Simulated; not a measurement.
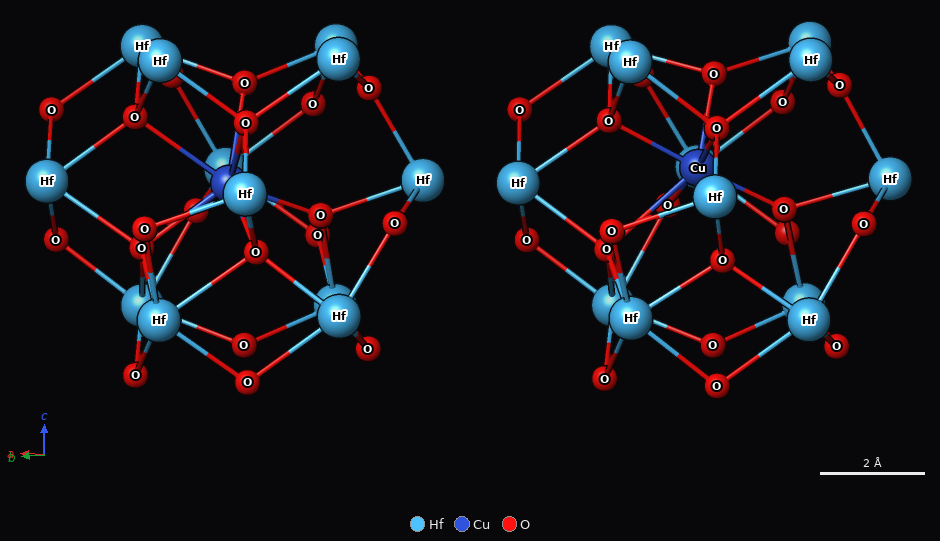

Two geometries of a defect cell of composition Hf31CuO64 (cell charge +1), drawn at one scale. One is the start of a relaxation, the other its converged end. A ball-and-stick model of the atoms within 4.2 Å of the atom that moves most (axes of the cell of the calculation (origin shifted)), seen from a free direction.

These are results of DFT, PBEsol, PAW, plane waves, not measurements. Set-up: plane-wave cutoff 420 eV; k-point mesh 1 × 1 × 1; mesh shifted by (0.25, 0.25, 0.25); collinear spin; atoms relaxed in a fixed cell; force threshold 0.03 eV/Å; at most 80 steps.

### Which one is relaxed?

The right one is the relaxed one. The Cu atom moves most: 0.35 Å along [1 −1 2]. Largest moves by element: Cu 0.35 Å, O 0.26 Å, Hf 0.10 Å. The cell stays as it was. Some distances before and after: Cu–O 2.211 → 2.767 Å, Cu–O 2.106 → 2.403 Å, Cu–O 2.242 → 1.983 Å, Hf–O 2.303 → 2.101 Å. Bond angles that change, for instance: O–Cu–O 159.3° → 175.5°, Hf–O–Cu 107.2° → 120.6°, O–Cu–O 160.5° → 173.0°. The energy falls by 1.519 eV per cell of the calculation in 9 geometry steps. The largest force component goes from 1.5 to 0.019 eV/Å. The program noted that the starting moments weren't kept. The run may lie on a higher electronic state than the lowest, so the end point isn't shown to be the ground-state structure.

Limits of the set-up: the cell is charged, on a uniform background, and energies carry no finite-size correction.

Run time: the PBEsol relaxation behind this (96 atoms in its input) took 41 s on one NVIDIA GB200 GPU, with 8 threads of Arm Neoverse V2. The command was `dft run in.yaml --threads 8 --pin off --max-ram 118750MiB --runs-dir r --events-out ev --progress --plain --backend cuda --devices 0, --max-vram 170GiB`. The host was shared, and the program was a development build.
